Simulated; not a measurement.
CH3ClO2W (SMILES [CH3][W](=[O])(=[O])[Cl])

Input file:

```
crystal:
  periodic: [false, false, false]
  atoms:
    - symbol: C
      position_ang: [-0.997063, -0.192169, 0.464003]
    - symbol: Cl
      position_ang: [2.592141, -0.643878, 0.733212]
    - symbol: O
      position_ang: [0.865568, 1.893944, -0.623037]
    - symbol: O
      position_ang: [0.672975, -0.465014, -2.013772]
    - symbol: W
      position_ang: [0.838706, 0.204715, -0.463381]
    - symbol: H
      position_ang: [-1.004432, 0.266928, 1.467150]
    - symbol: H
      position_ang: [-1.131065, -1.283608, 0.553032]
    - symbol: H
      position_ang: [-1.836849, 0.219080, -0.117218]
basis:
  gaussian:
    orbitals: def2-TZVPD
hamiltonian:
  xc: pbe0
output: {forces: true, orbitals: {seedname: orbitals}}
```

Command:

```sh
dft run input.yaml --threads 2 --pin off --max-ram 5220MiB --events-out events.jsonl --progress --plain --runs-dir runs
```

Geometry: PBE0-D4/def2-SVP; core potentials replace the inner electrons of W.

These are results of an electronic-structure code, isolated molecule in a Gaussian basis; Kohn-Sham density functional theory, functional PBE0, not measurements.

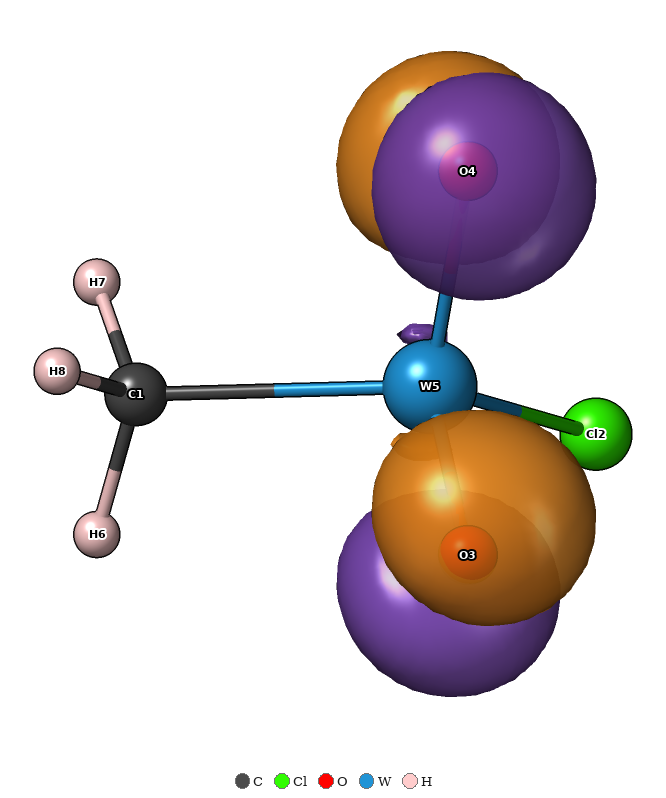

Figure 1. The HOMO at ±0.15 Å⁻³ᐟ² (orange and purple are the two phases), seen from one side.

> What is the character of this orbital?

Its weight (Hirshfeld) is mainly on O3 (about 45 %) and O4 (about 45 %); largely a combination of lone pairs on O3 and O4. Its energy is −9.32 eV.

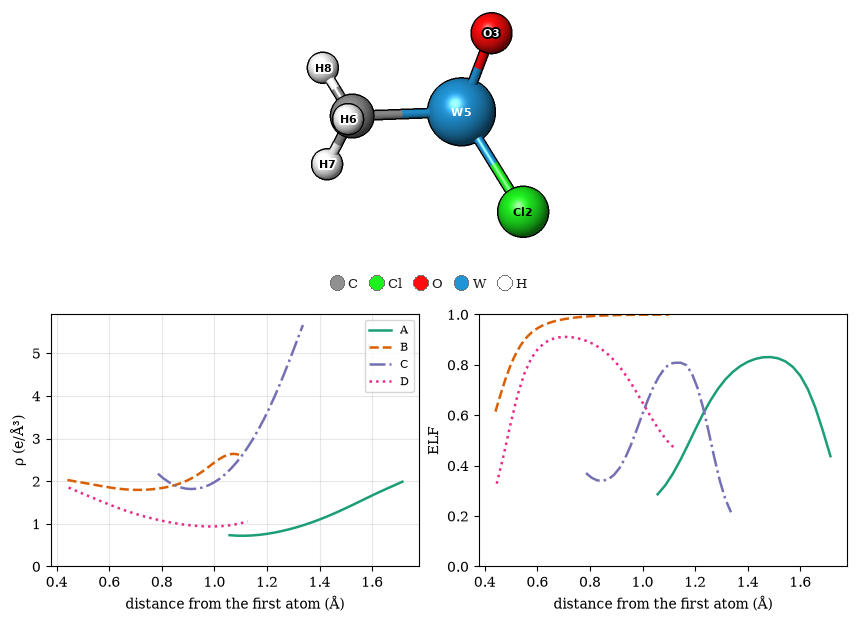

Figure 2. Electron density and electron localisation function along straight lines between neighbouring atoms. The curves leave out the atomic cores. The structure is drawn too.

> Which curve belongs to which contact (C–H, C–W, W–Cl and W–O)? The first atom named is at distance zero.

Curve A: W–Cl (2.29 Å): ρ is about 0.73 e/Å³ halfway; the ELF peaks at about 0.85 in the valence shell of Cl, 0.8 Å from its nucleus, and is about 0.40 at the midpoint. Curve B: C–H (1.10 Å): the density is about 1.9 e/Å³ at the midpoint; the ELF climbs to about 1 towards the hydrogen, as it does in any bond to H: an ordinary covalent bond to hydrogen. Curve C: W–O (1.70 Å): ρ is about 1.9 e/Å³ halfway; the ELF peaks at about 0.80 in the valence shell of O, 0.6 Å from its nucleus, and is about 0.35 at the midpoint. Curve D: C–W (2.09 Å): ρ is about 0.96 e/Å³ halfway; the ELF peaks at about 0.90 in the valence shell of C, 0.7 Å from its nucleus, and is about 0.55 at the midpoint.

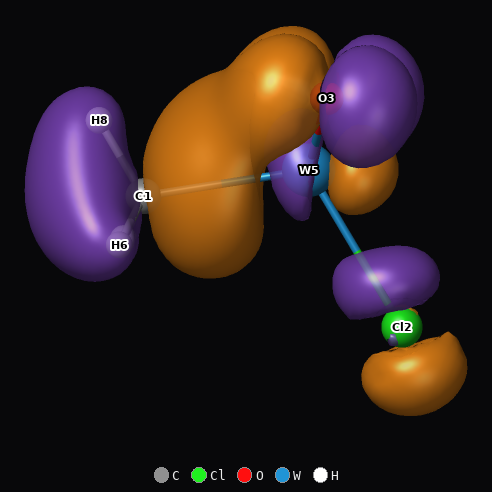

Figure 3. The HOMO−1 at ±0.1 Å⁻³ᐟ² (orange and purple are the two phases), seen across its widest extent.

> Where does this orbital lie, and at what energy?

It lies mainly on C1 (about 30 %), W5 (about 20 %), O3 (about 15 %), O4 (about 15 %) and Cl2 (about 5 %). Its energy is −9.60 eV.

Cost: the run behind this (8 atoms in its input) needed 6 s of wall time on 2 threads of Intel Xeon 6975P-C (Granite Rapids). The host was shared, so the time is rough. The program was a development build.
